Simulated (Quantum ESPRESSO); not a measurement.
# Tuning the work function of Al(100), part 7 of 8

Wanted: work-function changes of Al(100) along a row of adsorbates.

Quantum ESPRESSO 7.5; plane-wave DFT, PBE, GBRV ultrasoft pseudopotentials.

So far. Step 9 (Ground state, Se overlayer): Inside the slab this potential holds the local part of the pseudopotentials, which can be repulsive at the nuclei; only its value in the vacuum has a meaning of its own. Step 10 (Projections on atomic orbitals, Se overlayer): The atomic orbitals miss 1.4 % of the occupied states; for empty states the projections can miss much more.

### 11. Relaxation with pw.x, Te overlayer

System of this step: Al(100), 5 layers, one monolayer of Te on hollow sites. The cell holds 6 atoms: 5 Al and 1 Te. Cell: a = 2.864 Å, b = 2.864 Å, c = 27.100 Å, α = 90.0°, β = 90.0°, γ = 90.0°. It derives from Al. Vacuum lies along c.

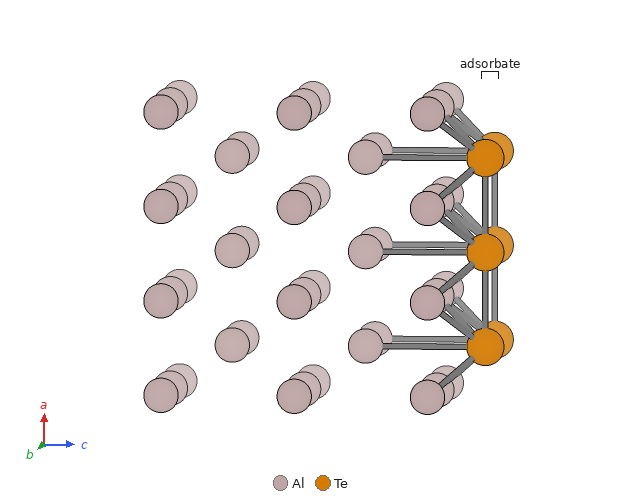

The cell of this step (aluminium light grey, tellurium orange). 3×2×1 cells are drawn. Some periodic images of atoms are drawn too.

Te.relax.in

```
&control
  prefix = 'Te.relax'
  outdir = './out'
  pseudo_dir = './pseudo'
  nstep = 40
  forc_conv_thr = 0.001
  calculation = 'relax'
/
&system
  ibrav = 0
  nat = 6
  ntyp = 2
  ecutwfc = 40
  ecutrho = 200
  occupations = 'smearing'
  smearing = 'mv'
  degauss = 0.02
/
&electrons
  conv_thr = 1e-07
  mixing_beta = 0.4
  electron_maxstep = 120
  mixing_mode = 'local-TF'
/
&ions
/
ATOMIC_SPECIES
  Al  26.9815  al_pbe_v1.uspp.F.UPF
  Te  127.6000  te_pbe_v1.uspp.F.UPF
CELL_PARAMETERS angstrom
  2.86378246380552 0.00000000000000 0.00000000000000
  0.00000000000000 2.86378246380552 0.00000000000000
  0.00000000000000 0.00000000000000 27.10000000000000
ATOMIC_POSITIONS crystal
  Al  0.000000000000 0.000000000000 0.306273062731 0 0 0
  Al  0.500000000000 0.500000000000 0.380996309963 0 0 0
  Al  0.000000000000 0.000000000000 0.455719557196 0 0 0
  Al  0.500000000000 0.500000000000 0.530442804428
  Al  0.000000000000 0.000000000000 0.605166051661
  Te  0.500000000000 0.500000000000 0.664751578788
K_POINTS automatic
  8 8 1 0 0 0
```

Run with:

```sh
$ OMP_NUM_THREADS=1 mpirun -n 4 pw.x -nk 4 -in Te.relax.in > Te.relax.out
```

The program printed:

```text
[banner, memory and clock lines left out]
Program PWSCF v.7.5 starts
[...]
Message from routine setup:
[...]
number of electrons       =        21.00
     number of Kohn-Sham states=           15
     kinetic-energy cutoff     =      40.0000  Ry
     charge density cutoff     =     200.0000  Ry
[...]
number of k points=    15  Marzari-Vanderbilt smearing, width (Ry)=  0.0200
[...]
Dense  grid:    71623 G-vectors     FFT dimensions: (  25,  25, 240)
[...]
negative rho (up, down):  1.927E-04 0.000E+00
     Starting wfcs are   24 randomized atomic wfcs
[...]
negative rho (up, down):  2.285E-06 0.000E+00
[...]
estimated scf accuracy    <       1.49808405 Ry
[...]
negative rho (up, down):  3.491E-05 0.000E+00
[...]
estimated scf accuracy    <       0.77226853 Ry
[...]
negative rho (up, down):  6.021E-05 0.000E+00
[...]
estimated scf accuracy    <       0.03031996 Ry
[...]
estimated scf accuracy    <       0.01392284 Ry
[...]
estimated scf accuracy    <       0.01272695 Ry
[...]
negative rho (up, down):  1.380E-05 0.000E+00
[...]
estimated scf accuracy    <       0.00810197 Ry
[...]
negative rho (up, down):  1.180E-06 0.000E+00
[...]
estimated scf accuracy    <       0.00326705 Ry
[...]
negative rho (up, down):  1.026E-03 0.000E+00
[...]
estimated scf accuracy    <       0.00133237 Ry
[...]
negative rho (up, down):  5.381E-03 0.000E+00
[...]
estimated scf accuracy    <       0.00082658 Ry
[...]
negative rho (up, down):  4.458E-03 0.000E+00
[...]
estimated scf accuracy    <       0.00064738 Ry
[...]
negative rho (up, down):  2.559E-03 0.000E+00
[...]
estimated scf accuracy    <       0.00013390 Ry
[...]
negative rho (up, down):  2.100E-03 0.000E+00
[...]
estimated scf accuracy    <       0.00004679 Ry
[...]
negative rho (up, down):  4.849E-04 0.000E+00
[...]
estimated scf accuracy    <       0.00002207 Ry
[...]
negative rho (up, down):  5.204E-04 0.000E+00
[...]
estimated scf accuracy    <       0.00000684 Ry
[...]
negative rho (up, down):  3.102E-04 0.000E+00
[...]
estimated scf accuracy    <       0.00000178 Ry
[...]
negative rho (up, down):  2.551E-04 0.000E+00
[...]
estimated scf accuracy    <       0.00000094 Ry
[...]
negative rho (up, down):  2.394E-04 0.000E+00
[...]
the Fermi energy is     2.1825 ev
!    total energy              =     -59.83704681 Ry
     estimated scf accuracy    <       0.00000008 Ry
     smearing contrib. (-TS)   =      -0.00015231 Ry
     internal energy E=F+TS    =     -59.83689450 Ry
[...]
one-electron contribution =    -464.78564484 Ry
     hartree contribution      =     238.40536733 Ry
     xc contribution           =     -36.19878387 Ry
     ewald contribution        =     202.74216688 Ry
     convergence has been achieved in  17 iterations
     negative rho (up, down):  2.394E-04 0.000E+00
[...]
Total force =     0.216212     Total SCF correction =     0.000332
[...]
negative rho (up, down):  2.119E-04 0.000E+00
[...]
negative rho (up, down):  2.156E-04 0.000E+00
[...]
estimated scf accuracy    <       0.00496023 Ry
[...]
negative rho (up, down):  2.244E-04 0.000E+00
[...]
estimated scf accuracy    <       0.00136455 Ry
[...]
negative rho (up, down):  2.355E-04 0.000E+00
[...]
estimated scf accuracy    <       0.00020908 Ry
[...]
negative rho (up, down):  2.442E-04 0.000E+00
[...]
estimated scf accuracy    <       0.00001210 Ry
[...]
negative rho (up, down):  2.457E-04 0.000E+00
[...]
estimated scf accuracy    <       0.00000325 Ry
[...]
negative rho (up, down):  2.443E-04 0.000E+00
[...]
estimated scf accuracy    <       0.00000060 Ry
[...]
negative rho (up, down):  2.384E-04 0.000E+00
[...]
estimated scf accuracy    <       0.00000035 Ry
[...]
negative rho (up, down):  2.315E-04 0.000E+00
[...]
estimated scf accuracy    <       0.00000013 Ry
[...]
negative rho (up, down):  2.164E-04 0.000E+00
[...]
the Fermi energy is     2.1584 ev
!    total energy              =     -59.87379809 Ry
     estimated scf accuracy    <       0.00000002 Ry
     smearing contrib. (-TS)   =      -0.00167662 Ry
     internal energy E=F+TS    =     -59.87212147 Ry
[...]
one-electron contribution =    -459.48695374 Ry
     hartree contribution      =     235.77542225 Ry
     xc contribution           =     -36.14069432 Ry
     ewald contribution        =     199.98010434 Ry
     convergence has been achieved in   9 iterations
     negative rho (up, down):  2.164E-04 0.000E+00
[...]
Total force =     0.137416     Total SCF correction =     0.000286
[...]
negative rho (up, down):  2.037E-04 0.000E+00
[...]
negative rho (up, down):  2.152E-04 0.000E+00
[...]
estimated scf accuracy    <       0.01718634 Ry
[...]
negative rho (up, down):  2.421E-04 0.000E+00
[...]
estimated scf accuracy    <       0.00602772 Ry
[...]
negative rho (up, down):  2.564E-04 0.000E+00
[...]
estimated scf accuracy    <       0.00004797 Ry
[...]
negative rho (up, down):  2.670E-04 0.000E+00
[...]
estimated scf accuracy    <       0.00002881 Ry
[...]
negative rho (up, down):  2.664E-04 0.000E+00
[...]
estimated scf accuracy    <       0.00000469 Ry
[...]
negative rho (up, down):  2.575E-04 0.000E+00
[...]
estimated scf accuracy    <       0.00000222 Ry
[...]
negative rho (up, down):  2.461E-04 0.000E+00
[...]
estimated scf accuracy    <       0.00000052 Ry
[...]
negative rho (up, down):  2.256E-04 0.000E+00
[...]
estimated scf accuracy    <       0.00000033 Ry
[...]
negative rho (up, down):  2.074E-04 0.000E+00
[...]
the Fermi energy is     2.1389 ev
!    total energy              =     -59.90058848 Ry
     estimated scf accuracy    <       0.00000004 Ry
     smearing contrib. (-TS)   =      -0.00161532 Ry
     internal energy E=F+TS    =     -59.89897315 Ry
[...]
one-electron contribution =    -453.40634688 Ry
     hartree contribution      =     232.73296498 Ry
     xc contribution           =     -36.08497128 Ry
     ewald contribution        =     196.85938002 Ry
     convergence has been achieved in   9 iterations
     negative rho (up, down):  2.074E-04 0.000E+00
[...]
Total force =     0.085760     Total SCF correction =     0.000173
[...]
negative rho (up, down):  3.078E-04 0.000E+00
[...]
negative rho (up, down):  2.613E-04 0.000E+00
[...]
estimated scf accuracy    <       0.00710346 Ry
[...]
estimated scf accuracy    <       0.00000002 Ry
     smearing contrib. (-TS)   =      -0.00042178 Ry
     internal energy E=F+TS    =     -59.93214465 Ry
[...]
one-electron contribution =    -420.23019008 Ry
     hartree contribution      =     216.04334914 Ry
     xc contribution           =     -35.95618394 Ry
     ewald contribution        =     180.21088023 Ry
     convergence has been achieved in  10 iterations
     negative rho (up, down):  1.789E-04 0.000E+00
[...]
Total force =     0.027881     Total SCF correction =     0.000175
[...]
negative rho (up, down):  1.812E-04 0.000E+00
[...]
negative rho (up, down):  1.832E-04 0.000E+00
[...]
estimated scf accuracy    <       0.00083881 Ry
[...]
negative rho (up, down):  1.895E-04 0.000E+00
[...]
estimated scf accuracy    <       0.00033200 Ry
[...]
negative rho (up, down):  1.923E-04 0.000E+00
[...]
estimated scf accuracy    <       0.00000673 Ry
[...]
negative rho (up, down):  1.955E-04 0.000E+00
[...]
estimated scf accuracy    <       0.00000241 Ry
[...]
negative rho (up, down):  1.950E-04 0.000E+00
[...]
estimated scf accuracy    <       0.00000136 Ry
[...]
negative rho (up, down):  1.936E-04 0.000E+00
[...]
estimated scf accuracy    <       0.00000014 Ry
[...]
negative rho (up, down):  1.919E-04 0.000E+00
[...]
estimated scf accuracy    <       0.00000023 Ry
[...]
negative rho (up, down):  1.883E-04 0.000E+00
[...]
estimated scf accuracy    <       0.00000003 Ry
[...]
negative rho (up, down):  1.827E-04 0.000E+00
[...]
the Fermi energy is     1.8409 ev
!    total energy              =     -59.93383091 Ry
     estimated scf accuracy    <          6.0E-09 Ry
     smearing contrib. (-TS)   =      -0.00065410 Ry
     internal energy E=F+TS    =     -59.93317681 Ry
[...]
one-electron contribution =    -416.60125984 Ry
     hartree contribution      =     214.22893981 Ry
     xc contribution           =     -35.94577976 Ry
     ewald contribution        =     178.38492298 Ry
     convergence has been achieved in   9 iterations
     negative rho (up, down):  1.827E-04 0.000E+00
[...]
Total force =     0.021954     Total SCF correction =     0.000048
[...]
negative rho (up, down):  1.761E-04 0.000E+00
[...]
negative rho (up, down):  1.803E-04 0.000E+00
[...]
estimated scf accuracy    <       0.00146032 Ry
[...]
negative rho (up, down):  1.875E-04 0.000E+00
[...]
estimated scf accuracy    <       0.00057291 Ry
[...]
negative rho (up, down):  1.880E-04 0.000E+00
[...]
estimated scf accuracy    <       0.00001583 Ry
[...]
negative rho (up, down):  1.888E-04 0.000E+00
[...]
estimated scf accuracy    <       0.00000302 Ry
[...]
negative rho (up, down):  1.888E-04 0.000E+00
[...]
estimated scf accuracy    <       0.00000039 Ry
[...]
negative rho (up, down):  1.881E-04 0.000E+00
[...]
estimated scf accuracy    <       0.00000012 Ry
[...]
negative rho (up, down):  1.860E-04 0.000E+00
[...]
estimated scf accuracy    <       0.00000008 Ry
[...]
negative rho (up, down):  1.782E-04 0.000E+00
[...]
the Fermi energy is     1.8579 ev
!    total energy              =     -59.93519460 Ry
     estimated scf accuracy    <          7.7E-09 Ry
     smearing contrib. (-TS)   =      -0.00118156 Ry
     internal energy E=F+TS    =     -59.93401305 Ry
[...]
one-electron contribution =    -413.35615038 Ry
     hartree contribution      =     212.60813982 Ry
     xc contribution           =     -35.93399275 Ry
     ewald contribution        =     176.74799027 Ry
     convergence has been achieved in   8 iterations
     negative rho (up, down):  1.782E-04 0.000E+00
[...]
Total force =     0.019262     Total SCF correction =     0.000095
[...]
negative rho (up, down):  1.749E-04 0.000E+00
[...]
negative rho (up, down):  1.767E-04 0.000E+00
[...]
estimated scf accuracy    <       0.00109621 Ry
[...]
negative rho (up, down):  1.823E-04 0.000E+00
[...]
estimated scf accuracy    <       0.00044345 Ry
[...]
negative rho (up, down):  1.798E-04 0.000E+00
[...]
the Fermi energy is     1.8771 ev
!    total energy              =     -59.93616849 Ry
     estimated scf accuracy    <          2.8E-09 Ry
     smearing contrib. (-TS)   =      -0.00147112 Ry
     internal energy E=F+TS    =     -59.93469737 Ry
[...]
one-electron contribution =    -411.85599446 Ry
     hartree contribution      =     211.86061628 Ry
     xc contribution           =     -35.92605912 Ry
     ewald contribution        =     175.98673994 Ry
     convergence has been achieved in   9 iterations
     negative rho (up, down):  1.745E-04 0.000E+00
[...]
Total force =     0.021344     Total SCF correction =     0.000056
[...]
negative rho (up, down):  1.871E-04 0.000E+00
[...]
negative rho (up, down):  1.797E-04 0.000E+00
[...]
estimated scf accuracy    <       0.00147846 Ry
[...]
negative rho (up, down):  1.858E-04 0.000E+00
[...]
estimated scf accuracy    <       0.00060302 Ry
[...]
negative rho (up, down):  1.824E-04 0.000E+00
[...]
estimated scf accuracy    <       0.00001207 Ry
[...]
negative rho (up, down):  1.818E-04 0.000E+00
[...]
estimated scf accuracy    <       0.00000283 Ry
[...]
negative rho (up, down):  1.807E-04 0.000E+00
[...]
estimated scf accuracy    <       0.00000025 Ry
[...]
negative rho (up, down):  1.797E-04 0.000E+00
[...]
estimated scf accuracy    <       0.00000019 Ry
[...]
negative rho (up, down):  1.792E-04 0.000E+00
[...]
estimated scf accuracy    <       0.00000015 Ry
[...]
negative rho (up, down):  1.791E-04 0.000E+00
[...]
estimated scf accuracy    <       0.00000002 Ry
[...]
negative rho (up, down):  1.783E-04 0.000E+00
[...]
the Fermi energy is     1.8995 ev
!    total energy              =     -59.93721655 Ry
     estimated scf accuracy    <          4.2E-09 Ry
     smearing contrib. (-TS)   =      -0.00156180 Ry
     internal energy E=F+TS    =     -59.93565475 Ry
[...]
one-electron contribution =    -409.97873651 Ry
     hartree contribution      =     210.92514973 Ry
     xc contribution           =     -35.91668204 Ry
     ewald contribution        =     175.03461407 Ry
     convergence has been achieved in   9 iterations
     negative rho (up, down):  1.783E-04 0.000E+00
[...]
Total force =     0.023941     Total SCF correction =     0.000082
[...]
negative rho (up, down):  2.248E-04 0.000E+00
[...]
negative rho (up, down):  1.805E-04 0.000E+00
[...]
estimated scf accuracy    <       0.00207231 Ry
[...]
negative rho (up, down):  1.768E-04 0.000E+00
[...]
estimated scf accuracy    <       0.00087517 Ry
[...]
negative rho (up, down):  1.759E-04 0.000E+00
[...]
estimated scf accuracy    <       0.00001022 Ry
[...]
negative rho (up, down):  1.763E-04 0.000E+00
[...]
estimated scf accuracy    <       0.00000252 Ry
[...]
negative rho (up, down):  1.767E-04 0.000E+00
[...]
estimated scf accuracy    <       0.00000042 Ry
[...]
negative rho (up, down):  1.768E-04 0.000E+00
[...]
estimated scf accuracy    <       0.00000029 Ry
[...]
negative rho (up, down):  1.748E-04 0.000E+00
[...]
the Fermi energy is     1.9204 ev
!    total energy              =     -59.93865496 Ry
     estimated scf accuracy    <          9.0E-09 Ry
     smearing contrib. (-TS)   =      -0.00169250 Ry
     internal energy E=F+TS    =     -59.93696246 Ry
[...]
one-electron contribution =    -405.58829294 Ry
     hartree contribution      =     208.73451563 Ry
     xc contribution           =     -35.90046825 Ry
     ewald contribution        =     172.81728309 Ry
     convergence has been achieved in   7 iterations
     negative rho (up, down):  1.748E-04 0.000E+00
[...]
Total force =     0.025444     Total SCF correction =     0.000115
[...]
negative rho (up, down):  1.842E-04 0.000E
```

Wall time 4.2 min (4 MPI ranks of Arm Neoverse V1, shared host); peak memory 0.5 GiB; 17 min of CPU time.

The steps of the relaxation:

```
step  energy less that of the first step (eV)  largest force (eV/Å)
   1                                   0.0000                3.9780
   2                                  -0.5000                2.5125
   3                                  -0.8645                1.6463
   4                                  -1.1126                0.6835
   5                                  -1.1683                0.6434
   6                                  -1.2199                0.6149
   7                                  -1.2738                0.5804
   8                                  -1.2996                0.6426
   9                                  -1.3168                0.5368
  10                                  -1.3354                0.3330
  11                                  -1.3486                0.4880
  12                                  -1.3629                0.5535
  13                                  -1.3824                0.5444
  14                                  -1.4079                0.4737
  15                                  -1.4394                0.3517
  16                                  -1.4774                0.2419
  17                                  -1.5153                0.1838
  18                                  -1.5257                0.1630
  19                                  -1.5303                0.1120
  20                                  -1.5340                0.0524
  21                                  -1.5355                0.0227
  22                                  -1.5356                0.0166
```

The atoms that moved most (Å):

```
atom     dx     dy     dz  length
 Te6  0.000  0.000  1.737   1.737
 Al5  0.000  0.000  0.067   0.067
 Al4  0.000  0.000  0.014   0.014
```

The relaxation lowers the energy by 256 meV an atom. On the free atoms the largest force ends at 0.017 eV/Å.

Read from the output:

* free energy: -815.6601 eV
* Fermi energy: 1.761 eV

[end of part 7 of 8]

[Logs are printed without paths, hosts, clocks, repeated set-up lines and the standing remarks that a program may print on its own settings, such as how far it seeks lower states.]

[Hosts, paths, dates, database ids (printed as entryN), source tags and the programs' standing remarks are cut or masked in the printed files.]

[Maps of the electrostatic potential energy from the unnamed code leave out the sawtooth potential of an applied field or a dipole correction, so their vacuum need not be flat; planar profiles and work functions include it.]
